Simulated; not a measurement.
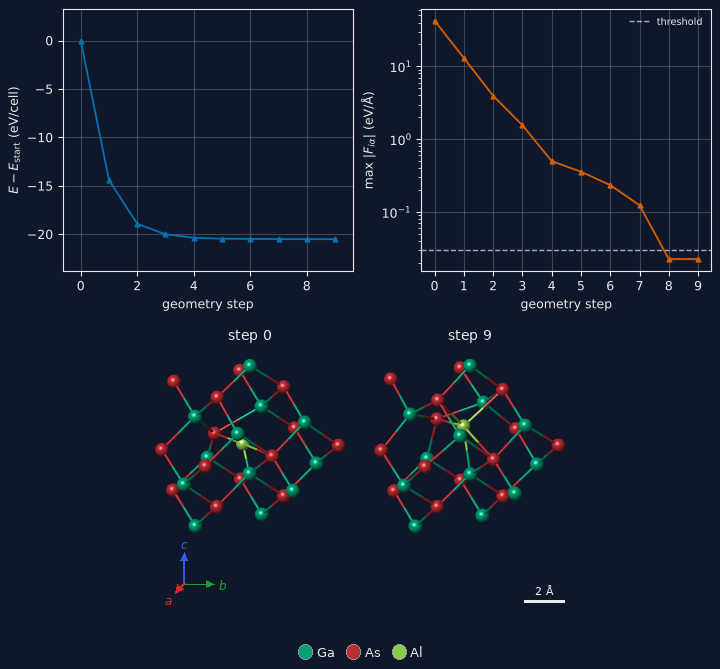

First and last geometry of a relaxation of a defect cell of composition Ga32As32Al, with the history of the run. Style: ball-and-stick. Shown: the atoms within 5.0 Å of the atom that moves most (axes of the cell of the calculation (origin shifted)), slightly off an axis.

The atoms of the start lie slightly off their symmetric places, so part of the fall in energy undoes that.

Computed with DFT, PBEsol, PAW, plane waves. Set-up: plane-wave cutoff 420 eV; k-point mesh 1 × 1 × 1; mesh shifted by (0.25, 0.25, 0.25); collinear spin; atoms relaxed in a fixed cell; force threshold 0.03 eV/Å; at most 80 steps.

Read the history and describe the run.

It converged. The atom that moves furthest is the Al atom (0.92 Å along +c). By element the largest moves are Al 0.92 Å, As 0.82 Å, Ga 0.33 Å. The cell doesn't change. Near-neighbour distances that change, for instance: Al–Ga 1.554 → 2.441 Å, As–Ga 1.558 → 2.436 Å, Al–As 3.531 → 2.706 Å, Al–As 3.494 → 2.703 Å. New bonds form, among them: Al–As (3.49 → 2.70 Å), Al–As (3.53 → 2.71 Å). Among the angles between lasting bonds that change: Ga–As–Ga 91.5° → 123.7°, As–Ga–As 134.7° → 111.7°, As–Ga–As 131.6° → 111.7°. After 9 geometry steps the energy has fallen by 20.514 eV per cell of the calculation. The largest force component goes from 42 to 0.023 eV/Å. Cost: 26 s on 1 × NVIDIA GB300 Max-Q with 8 threads of Arm Neoverse-V2, peak memory 2.4 GiB.
